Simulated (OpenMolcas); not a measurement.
**HF (SMILES F) at 6 levels**

We compute a comparison of 6 runs (UHF/3-21G, PBE/3-21G, SVWN5/3-21G, r2SCAN/3-21G, CISD/3-21G, CCSD(T)/3-21G) of HF. 

The calculation is run with OpenMolcas 26.06.

**1. The molecule**

HF has 2 atoms, charge 0, and is taken as a singlet. SMILES: `F`. The F1–H2 distance was set to 1.610 Å, away from the relaxed value.

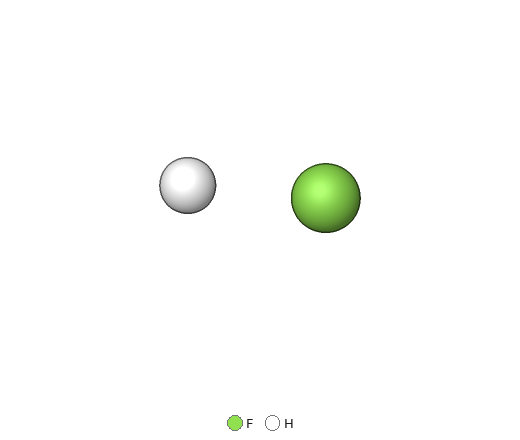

The structure, seen from a chosen angle (fluorine green, hydrogen white).

**2. A single-point energy at UHF/3-21G (run 1)**

File geom.xyz:

```xyz
2

F     -0.974973     0.361490    -0.490986
H      0.390000    -0.144600     0.196400
```

File test.input:

```
&GATEWAY
  BasLib
  $CurrDir
  Coord
  geom.xyz
  Basis
  3-21G
  Group
  NoSym

&SEWARD

&SCF
  UHF
  Thresholds
  1e-10 1e-07 1e-07 1e-05
  Scramble
  0.25
  PrOrbitals
  1 1
```

The basis set 3-21G is read from a file made from the Basis Set Exchange's data (not shown).

Launch:

```bash
$ export MOLCAS_MEM=1860
$ pymolcas test.input > test.log
```

The log of the run:

```text
--- Start Module: gateway ---
[...]
--- Stop Module: gateway /rc=_RC_ALL_IS_WELL_ ---
--- Start Module: seward ---
[...]
      Basis functions           11
--- Stop Module: seward /rc=_RC_ALL_IS_WELL_ ---
--- Start Module: scf ---
[...]
       Convergence after  60 Iterations
[...]
::    Total SCF energy                                -99.3542450913
[...]
      Total spin, S                                     0.4916674737
[...]
      Total electronic charge=   10.000000
      Total            charge=   -0.000000
[...]
      Dipole Moment (debye):
      Origin of the operator (angstrom)=   -0.9062    0.3360   -0.4564
                   X=  5.8493E-01               Y= -2.1687E-01               Z=  2.9457E-01           Total=  6.8989E-01
      Quadrupole Moment (debye*angstrom):
[...]
--- Stop Module: scf /rc=_RC_ALL_IS_WELL_ ---
[...]
```

Wall time 2.6 s (1 thread of Arm Neoverse V1, shared host); peak memory 0.37 GiB.

**3. The energy at PBE/3-21G (run 2)**

geom.xyz is that of step 2.

File test.input:

```
>>> EXPORT MOLCAS_PRINT=2

&gateway
  baslib=$CurrDir
  coord=geom.xyz
  basis=3-21G
  group=NoSym

&seward
  gridinput
  Grid=UltraFine
  End of Grid

&scf
  ksdft=PBE
  thresholds=1e-10 1e-07 1e-07 1e-05
  prorbitals=1 1
```

The basis set 3-21G is read from a file made from the Basis Set Exchange's data (not shown).

Launch:

```bash
$ export MOLCAS_MEM=1860
$ pymolcas test.input > test.log
```

The log of the run:

```text
--- Start Module: gateway ---
[...]
--- Stop Module: gateway /rc=_RC_ALL_IS_WELL_ ---
--- Start Module: seward ---
[...]
      Basis functions           11
--- Stop Module: seward /rc=_RC_ALL_IS_WELL_ ---
--- Start Module: scf ---
[...]
       Convergence after  12 Iterations
[...]
::    Total KS-DFT energy                             -99.6548986324
[...]
      Total spin, S                                     0.0000000000
[...]
      Total electronic charge=   10.000000
      Total            charge=   -0.000000
[...]
      Dipole Moment (debye):
      Origin of the operator (angstrom)=   -0.9062    0.3360   -0.4564
                   X=  1.5812E+00               Y= -5.8625E-01               Z=  7.9626E-01           Total=  1.8649E+00
      Quadrupole Moment (debye*angstrom):
[...]
--- Stop Module: scf /rc=_RC_ALL_IS_WELL_ ---
[...]
```

It took 2.6 s on 1 thread of Arm Neoverse V1, shared host; peak memory 0.37 GiB.

Runs 3 to 5 aren't shown in full; the table further down has their settings and results.

**4. The energy at CCSD(T)/3-21G (run 6)**

geom.xyz is that of step 3.

File test.input:

```
&GATEWAY
  BasLib
  $CurrDir
  Coord
  geom.xyz
  Basis
  3-21G
  Group
  NoSym

&SEWARD

&SCF
  Thresholds
  1e-10 1e-07 1e-07 1e-05
  PrOrbitals
  1 1

&RASSCF
  FileOrb
  $Project.ScfOrb
  Spin
  1
  Nactel
  0 0 0
  Inactive
  5
  Ras2
  0
  OutOrbitals
  Canonical
  OrbListing
  Nothing

&MOTRA
  JobIph
  Frozen
  1

&CCSDT
  CCT
  Triples
  2
  Iterations
  80
  Accuracy
  1e-08
  Extrapolation
  5 4
```

The basis set 3-21G is read from a file made from the Basis Set Exchange's data (not shown).

Launch:

```bash
$ export MOLCAS_MEM=1860
$ pymolcas test.input > test.log
```

The log of the run:

```text
--- Start Module: gateway ---
[...]
--- Stop Module: gateway /rc=_RC_ALL_IS_WELL_ ---
[...]
      Basis functions           11
[...]
       Convergence after  10 Iterations
[...]
::    Total SCF energy                                -99.3047997533
[...]
      Total spin, S                                     0.0000000000
[...]
      Number of active orbitals                  0
[...]
      Spin quantum number                      0.0
[...]
      Active orbitals                            0
[...]
      Number of CSFs                             1
[...]
      Number of root(s) required                 1
[...]
      Convergence after  4 iterations
[...]
      Natural orbitals and occupation numbers for root  1
      ************************************************************************************************************************
      *                                                    Final results                                                     *
      ************************************************************************************************************************
[...]
::    RASSCF root number  1 Total energy:    -99.30479975
[...]
      Total electronic charge=   10.000000
      Total            charge=   -0.000000
[...]
      Dipole Moment (debye):
      Origin of the operator (angstrom)=   -0.9062    0.3360   -0.4564
                   X=  2.0889E+00               Y= -7.7449E-01               Z=  1.0519E+00           Total=  2.4637E+00
      Quadrupole Moment (debye*angstrom):
[...]
--- Start Module: motra ---
[...]
      *** WARNING: Default frozen orbitals is overwritten by user input.
      *** Default values:   1
[...]
--- Stop Module: motra /rc=_RC_ALL_IS_WELL_ ---
--- Start Module: ccsdt ---
[...]
      Convergence after                    15  Iterations
      Total energy (diff) :     -99.47951136       0.00000001
[...]
 METHOD                       : CCSD+T(CCSD)+<T3(1)WT1> = CCSD(T)
[...]
       CCSD     =       -99.4795113564102
[...]
--- Stop Module: ccsdt /rc=_RC_ALL_IS_WELL_ ---
[...]
```

Run time: 2.1 s. Hardware: 1 thread of Arm Neoverse V1, shared host; peak memory 0.37 GiB.

**5. Overview of the runs**

| run | level | scramble | integration grid | energy (Eh) | dipole moment (D) of the reference | HOMO energy (eV) | LUMO energy (eV) | wall time |
| --- | --- | --- | --- | --- | --- | --- | --- | --- |
| 1 | UHF/3-21G | 0.25 | – | -99.354245 | 0.69 | -14.01 | 3.33 | 2.6 s |
| 2 | PBE/3-21G | – | UltraFine | -99.654899 | 1.86 | -6.60 | -4.38 | 2.6 s |
| 3 | SVWN5/3-21G | – | UltraFine | -99.103126 | 2.01 | -6.49 | -4.33 | 2.5 s |
| 4 | r2SCAN/3-21G | – | UltraFine | -99.703899 | 2.03 | -7.32 | -4.37 | 2.9 s |
| 5 | CISD/3-21G | – | – | -99.470482 | 2.46 | -14.05 | 0.67 | 1.7 s |
| 6 | CCSD(T)/3-21G | – | – | -99.483259 | 2.46 | -14.05 | 0.67 | 2.1 s |

**6. What came out**

```
                                         quantity         value
                              run 6: total energy  -99.48326 Eh
        run 6: dipole moment (mean-field density)        2.46 D
       run 6: HOMO energy (Hartree–Fock orbitals)     -14.05 eV
       run 6: LUMO energy (Hartree–Fock orbitals)       0.67 eV
     run 6: HOMO–LUMO gap (Hartree–Fock orbitals)      14.72 eV
run 6: correlation energy (1 core orbital frozen)    -178.5 mEh
                            run 6: (T) correction     -3.75 mEh
```

Below the UHF energy at the same shape and in the same basis (3-21G): CISD -116.2 mEh; CCSD(T) -129.0 mEh. Some of these start from another determinant than that one, so these aren't their correlation energies. Over runs 1, 2, 3, 4 the dipole moment (its size) runs from 0.69 D (UHF/3-21G) to 2.03 D (r2SCAN/3-21G). Over runs 1, 2, 3, 4 the HOMO–LUMO gap runs from 2.16 eV (SVWN5/3-21G) to 17.33 eV (UHF/3-21G). Totals of different functionals can't be ranked against each other. In runs 2, 3, 4, 5, 6 a closed-shell determinant meets a far-stretched bond, which it describes badly. Spin contamination of the reference: run 1 ⟨S²⟩ = 0.73. Where it is this large, the reference is a mixture of spin states, and values that rest on it are in doubt. All runs together took 14 s, the longest 2.9 s.
